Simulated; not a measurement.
# SrSe4S (built on the sites of a database entry of SrSO4): a soft mode frozen in

Which phase does SrSe4S (built on the sites of a database entry of SrSO4) fall into along its unstable mode, and how much energy does it gain?

Calculated with an electronic-structure code; DFT PBE, scalar-relativistic, plane waves, norm-conserving pseudopotentials.

The structure was built from a prototype and need not be the compound's stable phase.

**1. Set-up**

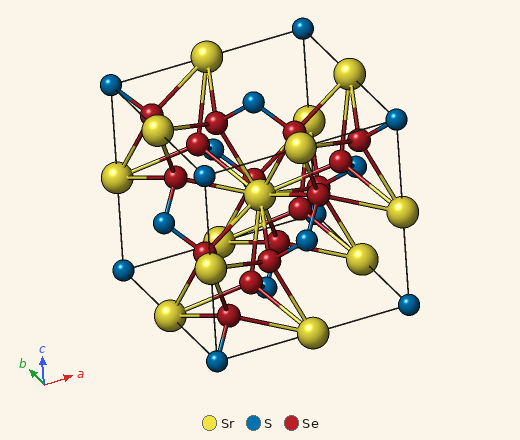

The cell as given, from a free direction (strontium yellow, sulfur blue, selenium red). This picture shows the conventional cell, with its axes. Bonds to atoms that aren't drawn are left out. Some periodic images of atoms are drawn too.

**2. Modes at Γ**

The cell comes from relaxations at this level that are not shown. The zone centre is the only wavevector solved here; it holds the modes that light can see, as far as symmetry allows. No field response is asked, since the mesh shows no gap.

input.yaml reads:

```yaml
crystal:
  lattice:
    - [0.0, 4.7595965469, 4.7595965469]
    - [4.7595965469, 0.0, 4.7595965469]
    - [4.7595965469, 4.7595965469, 0.0]
  atoms:
    - { symbol: Sr, position: [0.5, 0.5, 0.5] }
    - { symbol: S, position: [0.0, 0.0, 0.0] }
    - { symbol: Se, position: [0.8628027836, 0.8628027836, 0.8628027836] }
    - { symbol: Se, position: [0.4115916491, 0.8628027836, 0.8628027836] }
    - { symbol: Se, position: [0.8628027836, 0.4115916491, 0.8628027836] }
    - { symbol: Se, position: [0.8628027836, 0.8628027836, 0.4115916491] }
kpoints:
  mp_grid: { grid: [8, 8, 8] }
hamiltonian:
  xc: pbe
  pseudopotentials: { kind: nc }
scf:
  occupations: { method: methfessel_paxton, width: 0.2 }
output:
  eigenvalues: true
phonons:
  method: dfpt
```

Started as:

```sh
> dft run input.yaml --threads 8 --pin off --max-ram 14336MiB --backend cpu --events-out ev --progress --plain --runs-dir out
```

Numbers of over 12 decimals in the logs are rounded to 6 here.

The log of the run:

```text
Engine: dft, x86_64-unknown-linux-gnu
Pseudopotentials: kind: nc
Pseudopotential: Sr, nc, valence charge 10, recommended cutoff 925.187132 eV (normal), Sr.nc.paw (PseudoDojo's, or run here from an input of PseudoDojo's: the run reads no file of this project's for it)
Pseudopotential: S, nc, valence charge 6, recommended cutoff 770 eV (normal), S.nc.paw (PseudoDojo's, or run here from an input of PseudoDojo's: the run reads no file of this project's for it)
Pseudopotential: Se, nc, valence charge 16, recommended cutoff 1170.089609 eV (normal), Se.nc.paw
Functional definition: PBE
  parameter kappa = 0.804
  parameter beta = 0.066725
  exchange = pbe_x(kappa = kappa, mu = beta*pi^2/3)
  correlation = pbe_c(beta = beta)
Crystal: 6 atoms, lattice volume = 215.646 Å³
Basis set: ecut = 1170.089609 eV, 19603 PW (Γ), exchange–correlation on 160×160×160 points (8 copies of the dense FFT grid, shifted against one another)
Bands: 48, of which v1, the nominal top of the filled ones, is band 40 counted from 1 (39 counted from 0)
Symmetry: 24 space group operations
k-points: 150 of 512 (irreducible under 2 space group operations, time reversal used)
Non-local potential: Sr, projectors of the file, l = 0: 2, l = 1: 2, l = 2: 2
Non-local potential: S, projectors of the file, l = 0: 2, l = 1: 2, l = 2: 2
Non-local potential: Se, projectors of the file, l = 0: 2, l = 1: 2, l = 2: 2
Initial density: superposition of atomic densities (chi_scale 0.1, normalization cell, long waves kept (reshape's long-wave potential 0.01 eV rms))
Initial wavefunctions: pseudopotential atomic-orbital guess
Functional: x = pbe(κ = 0.804, μ = 0.219515), c = pbe(β = 0.066725)
SCF iter   1: F=—  HF=-14429.516452 eV  |F-HF|=—  |Δ(HF+E_count)|=         —  Δρ=3.62e-2  dr2=6.91e0  ethr=3.10e-3  ⟨swp⟩=7.4  Hψ=31462  notcnv=0
preconditioner: auto → LDOS  [metal: Δε(μ)=0.047 eV  Ē_g=7.262 eV  σ=0.200 eV  W_gap=0.20  n_scr=58 (ndim 8)  ℏωp=14.3 eV  f_vac=0.174  D(μ)=3.93/eV (n_scr^D=14)  β→1.0]
SCF iter   2: F=—  HF=-14427.689681 eV  |F-HF|=—  |Δ(HF+E_count)|=    1.83e0  S|Δr|=    0.00e0  Δρ=1.23e-2  dr2=6.70e-1  ethr=3.10e-3  ⟨swp⟩=5.1  Hψ=14318  notcnv=0  defer=273
SCF iter   3: F=—  HF=-14427.562813 eV  |F-HF|=—  |Δ(HF+E_count)|=   1.27e-1  S|Δr|=    0.00e0  Δρ=3.14e-3  dr2=3.83e-2  ethr=8.37e-4  ⟨swp⟩=3.3  Hψ=10349  notcnv=0  defer=345
SCF iter   4: F=—  HF=-14427.554507 eV  |F-HF|=—  |Δ(HF+E_count)|=   8.31e-3  S|Δr|=    0.00e0  Δρ=8.87e-4  dr2=1.46e-3  ethr=4.78e-5  ⟨swp⟩=2.1  Hψ=9885  notcnv=0  defer=343
SCF iter   5: F=—  HF=-14427.554432 eV  |F-HF|=—  |Δ(HF+E_count)|=   7.45e-5  S|Δr|=    0.00e0  Δρ=1.38e-4  dr2=6.78e-5  ethr=1.82e-6  ⟨swp⟩=2.1  Hψ=10265  notcnv=0  defer=343
SCF iter   6: F=—  HF=-14427.554477 eV  |F-HF|=—  |Δ(HF+E_count)|=   4.53e-5  S|Δr|=    0.00e0  Δρ=3.18e-5  dr2=1.35e-6  ethr=8.48e-8  ⟨swp⟩=3.1  Hψ=14014  notcnv=0  defer=343
SCF iter   7: F=—  HF=-14427.555051 eV  |F-HF|=—  |Δ(HF+E_count)|=   5.74e-4  S|Δr|=    0.00e0  Δρ=6.82e-6  dr2=1.42e-7  ethr=1.69e-9  ⟨swp⟩=2.5  Hψ=11758  notcnv=0  defer=343
SCF iter   8: F=—  HF=-14427.555051 eV  |F-HF|=—  |Δ(HF+E_count)|=   3.71e-8  S|Δr|=    0.00e0  Δρ=1.28e-6  dr2=3.01e-9  ethr=1.78e-10  ⟨swp⟩=2.0  Hψ=9907  notcnv=0  defer=343
SCF iter   9: F=—  HF=-14427.555051 eV  |F-HF|=—  |Δ(HF+E_count)|=  2.75e-10  S|Δr|=    0.00e0  Δρ=2.75e-7  dr2=1.24e-10  ethr=3.76e-12  ⟨swp⟩=3.0  Hψ=14751  notcnv=0  defer=343
SCF iter  10: F=-14427.555051 eV  HF=-14427.555051 eV  |F-HF|=1.46e-11  |Δ(HF+E_count)|=  9.09e-12  S|Δr|=    0.00e0  Δρ=3.98e-8  dr2=2.97e-12  ethr=1.00e-12  ⟨swp⟩=20.6  Hψ=53940  notcnv=0
SCF 1 converged in 10 iterations: F = -14427.555051 eV  dr2 = 2.97e-12
DFPT response loops at Γ: preconditioner auto → none (partly filled bands, converged f_vac=0.224); β = 0.50; Broyden in place of MSR1
the run's response loops start from zero, take more passes and end by a threshold: the memory limit or budget leaves too little room for the subspace of the ground state's own states beside the solves, or none could be made (phonons.method)
SCF converged after 10 iterations
Stability not checked: this state was not tested for a lower state beside it, because cold or Methfessel-Paxton smearing, or corrected tetrahedra, fill the levels in a way that the test cannot read (fill_not_monotonic; see scf.lower_state_search)
Free energy (F): -14427.555051 eV
Harris-Foulkes:  -14427.555051 eV  (|F-HF|=1.46e-11)
Internal energy: -14427.548991 eV  (E = F + TS)
E sigma→0 (E₀):  -14427.553536 eV
Entropy (-TS):   -0.006060 eV (-1.010 meV/atom)
Fermi energy:    5.063845 eV
--- Per-component energies (eV) ---
  E_band       = -1884.963948
  E_kinetic    = 8884.768287
  E_local      = -15084.082403  (includes V_loc(G=0)·N_el)
  E_nonlocal   = -4837.884778
  E_hartree    = 5624.661626
  E_xc         = -2945.598043
  E_vxc        = -2097.088164  (∫ρ·V_xc dr)
  E_ewald      = -6069.413681
  E_smearing   = -0.006060  (= −TS)
  E_closure    = -0.000000  (closes the sum)
  Σ components = -14427.555051   (vs F -14427.555051, Δ=0.00e0)
--- Band table (eV; the first three rows and the last of 150) ---
  k-point 0: bands = [... 36 lower, 3.5996, 3.5996, 5.2742, 5.2742, 5.2742, 6.2346, 6.9500, 6.9500, ... 4 higher]
  k-point 1: bands = [... 36 lower, 3.5382, 3.7847, 5.0679, 5.0679, 5.2767, 6.4194, 7.0770, 7.1360, ... 4 higher]
  k-point 2: bands = [... 36 lower, 3.3423, 4.1278, 4.7211, 4.7211, 5.2829, 6.6331, 7.4429, 7.4429, ... 4 higher]
  k-point 149: bands = [... 36 lower, 2.7756, 4.4293, 4.4293, 4.6029, 5.2916, 6.8496, 7.5731, 7.6957, ... 4 higher]
--- Phonons (Γ-DFPT): 3 representative perturbations + reference, on 150 of 512 k-points (Σ response iterations 26) ---
  k mesh reduced under 2 symmetry operations, with k and −k counted as one. Each operation leaves every solved perturbation unchanged. A smaller set is not used because it would not reduce the number of displacements times k-points to solve
  ASR residual: 5.004e-4 → 0.000e0 eV/Å²; symmetrization residual: 1.245e-4 eV/Å²
  ASR residual per site (eV/Å²): 1.09e-5 5.00e-4 1.56e-4 1.56e-4 1.56e-4 1.56e-4
  Γ frequencies (cm⁻¹): -128.68 -128.68 -128.68 -71.87 -71.87 -71.87 0.00 0.00 0.00 40.78 40.78 40.78 46.49 46.49 176.71 299.86 299.86 299.86
  non-analytic LO–TO correction: not included (Born effective charges unavailable; polar crystals: no LO–TO splitting at Γ)
```

Run time: 4.1 min. Hardware: 8 threads of AMD EPYC 9R45 (Zen 5), shared host; peak memory 14 GiB; 32 min of CPU time.

Numbers from this step:

- volume per atom: 35.94 Å³
- gap on the k-mesh: 0 eV
- sum-rule residual before enforcement: 5.00e-4 eV/Å²
- point group: -43m
- highest optical mode at the zone centre (no LO-TO term): 299.9 cm⁻¹
- lowest optical zone-centre mode: -128.7 cm⁻¹

Patterns of degenerate modes are one choice out of their space. The modes at Γ (shares of kinetic energy by element, %) (negative means imaginary):

| mode | frequency (cm⁻¹) | symmetry | Sr % | S % | Se % |
| --- | --- | --- | --- | --- | --- |
| 1 | -128.7 | T1 | 0 | 0 | 100 |
| 2 | -128.7 | T1 | 0 | 0 | 100 |
| 3 | -128.7 | T1 | 0 | 0 | 100 |
| 4 | -71.9 | T2 | 63 | 0 | 37 |
| 5 | -71.9 | T2 | 63 | 0 | 37 |
| 6 | -71.9 | T2 | 63 | 0 | 37 |
| 7 | 0.0 | acoustic | 20 | 7 | 73 |
| 8 | 0.0 | acoustic | 20 | 7 | 73 |
| 9 | 0.0 | acoustic | 20 | 7 | 73 |
| 10 | 40.8 | T2 | 17 | 5 | 78 |
| 11 | 40.8 | T2 | 17 | 5 | 78 |
| 12 | 40.8 | T2 | 17 | 5 | 78 |
| 13 | 46.5 | E | 0 | 0 | 100 |
| 14 | 46.5 | E | 0 | 0 | 100 |
| 15 | 176.7 | A1 | 0 | 0 | 100 |
| 16 | 299.9 | T2 | 0 | 88 | 12 |
| 17 | 299.9 | T2 | 0 | 88 | 12 |
| 18 | 299.9 | T2 | 0 | 88 | 12 |

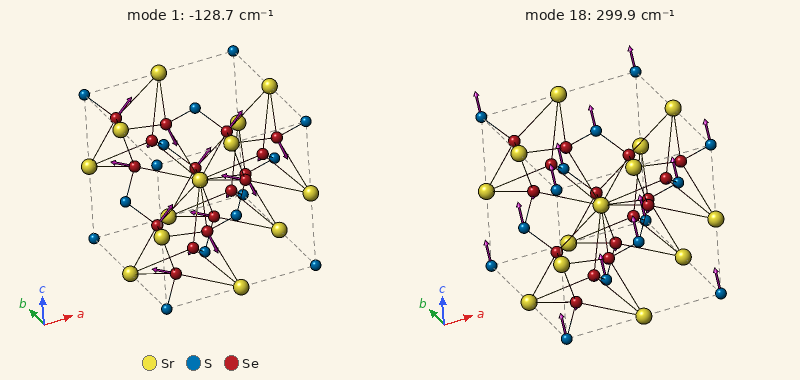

Displacement patterns of modes 1 and 18 at Γ; arrows are exaggerated. Bonds to atoms that aren't drawn are left out. Some periodic images of atoms are drawn too.

Before it was imposed, the acoustic sum rule was missed by 5.0e-4 eV/Å². Small misses are needed for a sound result but don't prove that mesh and cutoff are converged. The lowest optical mode is imaginary, 128.7i cm⁻¹, so the energy falls along it.

**3. The mode frozen in, largest atomic shift 0 Å**

The mode followed lies at Γ with frequency 128.7i cm⁻¹ and is 3-fold degenerate, the softest among the wavevectors solved. At small amplitude the distorted cell has space group no. 146 by a symmetry search on the positions. The undistorted cell that holds it gives the zero of energy on the same k mesh.

input.yaml, as its differences from that of step 2:

```diff
@@ -20,4 +20,4 @@
 output:
+  forces: true
+  stress: true
   eigenvalues: true
-phonons:
-  method: dfpt
```

The log of the run:

```text
[...]
Crystal: 6 atoms, lattice volume = 215.646 Å³
Basis set: ecut = 1170.089609 eV, 19603 PW (Γ), exchange–correlation on 160×160×160 points (8 copies of the dense FFT grid, shifted against one another)
Bands: 48, of which v1, the nominal top of the filled ones, is band 40 counted from 1 (39 counted from 0)
Symmetry: 24 space group operations
[...]
k-point 0: bands = [... 36 lower, 3.5995, 3.5995, 5.2742, 5.2742, 5.2742, 6.2346, 6.9500, 6.9500, ... 4 higher]
  k-point 1: bands = [... 36 lower, 3.5382, 3.7847, 5.0679, 5.0679, 5.2767, 6.4194, 7.0769, 7.1360, ... 4 higher]
  k-point 2: bands = [... 36 lower, 3.3423, 4.1278, 4.7211, 4.7211, 5.2828, 6.6331, 7.4428, 7.4428, ... 4 higher]
  k-point 28: bands = [... 36 lower, 3.3246, 4.0199, 4.0880, 4.1501, 6.3990, 6.7671, 7.4296, 7.9962, ... 4 higher]
[key lines of the parts left out:]
SCF converged after 8 iterations
Free energy (F): -14427.555051 eV
Fermi energy:    5.063825 eV
P = ⅓ Tr σ = 0.0013 GPa (0.013 kbar)
```

It took 4.4 s on 8 threads; peak memory 2.3 GiB; 33 s of CPU time.

This step gave:

- pressure: 0.001276 GPa
- energy from the undistorted cell: 0 meV/atom

The run ends at a pressure of 0.00 GPa, with forces up to 4.9e-4 eV/Å.

**4. The mode frozen in, largest atomic shift 0.6 Å**

The atoms are moved along the unstable eigenvector, the largest shift by 0.6 Å, with the cell fixed.

input.yaml, the sections that differ from step 3:

```yaml
crystal:
  lattice:
    - [0.0, 4.7595965469, 4.7595965469]
    - [4.7595965469, 0.0, 4.7595965469]
    - [4.7595965469, 4.7595965469, 0.0]
  atoms:
    - { symbol: Sr, position: [0.5, 0.5, 0.5] }
    - { symbol: S, position: [0.0, 0.0, 0.0] }
    - { symbol: Se, position: [0.8628027836, 0.7736641215, 0.9519414458] }
    - { symbol: Se, position: [0.4115916491, 0.8628027836, 0.8628027836] }
    - { symbol: Se, position: [0.8628027836, 0.4115916491, 0.7736641215] }
    - { symbol: Se, position: [0.8628027836, 0.9519414458, 0.4115916491] }
# kpoints, hamiltonian, scf, output: as in step 3
```

The log of the run:

```text
[...]
Crystal: 6 atoms, lattice volume = 215.646 Å³
Basis set: ecut = 1170.089609 eV, 19603 PW (Γ), exchange–correlation on 160×160×160 points (8 copies of the dense FFT grid, shifted against one another)
Bands: 48, of which v1, the nominal top of the filled ones, is band 40 counted from 1 (39 counted from 0)
Symmetry: 3 space group operations
[...]
k-point 0: bands = [... 36 lower, 3.5543, 3.5543, 4.8140, 4.8140, 4.8299, 6.4629, 6.4644, 6.4644, ... 4 higher]
  k-point 1: bands = [... 36 lower, 3.4946, 3.5720, 4.6433, 4.7867, 4.9563, 6.3621, 6.6464, 6.6852, ... 4 higher]
  k-point 2: bands = [... 36 lower, 3.3655, 3.5505, 4.4372, 4.6779, 5.0920, 6.2840, 6.8908, 7.1388, ... 4 higher]
  k-point 89: bands = [... 36 lower, 2.9374, 3.0229, 4.1453, 4.1453, 5.4814, 6.8494, 6.8494, 7.0455, ... 4 higher]
[key lines of the parts left out:]
SCF converged after 11 iterations
Free energy (F): -14428.389612 eV
Fermi energy:    4.872673 eV
P = ⅓ Tr σ = -2.1748 GPa (-21.748 kbar)
```

Run time: 14 s. Hardware: 8 threads; peak memory 3.4 GiB; 1.8 min of CPU time.

This step gave:

| Quantity | Value |
| --- | --- |
| pressure | -2.175 GPa |
| energy from the undistorted cell | -139.9 meV/atom |

The energy, extrapolated to zero smearing, is -139.95 meV/atom against the undistorted cell.

The run ends at a pressure of -2.17 GPa, with forces up to 0.62 eV/Å.

**5. Energy along the mode, all amplitudes (two of the runs are shown above)**

An imaginary frequency means negative curvature, so the energy should fall and then rise again as anharmonic terms take over.

This step gave:

```
depth at the lowest point sampled  : 139.9 meV/atom
largest atomic shift at that point : 0.6 Å
```

Energy from the parent against largest atomic shift:

| largest atomic shift (Å) | energy from the parent (meV/atom) |
| --- | --- |
| 0.000 | 0 |
| 0.040 | -2.00 |
| 0.080 | -7.57 |
| 0.140 | -20.7 |
| 0.220 | -43.7 |
| 0.320 | -75.8 |
| 0.450 | -113 |
| 0.600 | -140 |

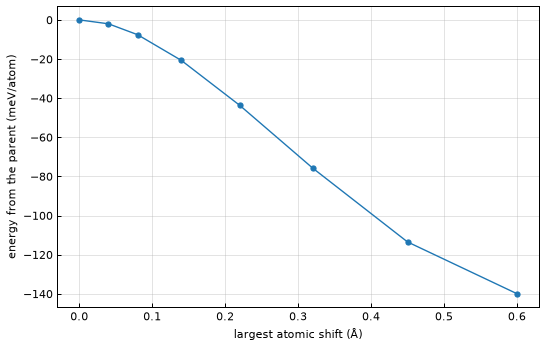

Energy from the parent, plotted against largest atomic shift.

Displacement at unit largest shift by atom:

| atom | x (Å) | y (Å) | z (Å) | size |
| --- | --- | --- | --- | --- |
| Sr1 | 0.000 | 0.000 | 0.000 | 0.000 |
| S2 | 0.000 | 0.000 | 0.000 | 0.000 |
| Se3 | 0.000 | 0.707 | -0.707 | 1.000 |
| Se4 | 0.000 | 0.000 | 0.000 | 0.000 |
| Se5 | -0.707 | -0.707 | 0.000 | 1.000 |
| Se6 | 0.707 | 0.000 | 0.707 | 1.000 |

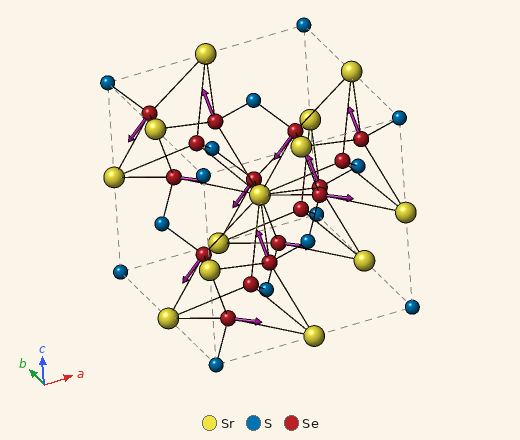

Displacement at unit largest shift as arrows, the longest 1.000 Å. Bonds to atoms that aren't drawn are left out. Some periodic images of atoms are drawn too.

The lowest of the steps tried is the last one, at 0.6 Å, 140 meV/atom below the parent; the bottom of the well need not coincide with a step.

(Part 1 of 3 ends here.)

[Logs are printed without paths, hosts, clocks, repeated set-up lines and the standing remarks that a program may print on its own settings, such as how far it seeks lower states.]

[Hosts, paths, dates, database ids (printed as entryN), source tags and the programs' standing remarks are cut or masked in the printed files.]
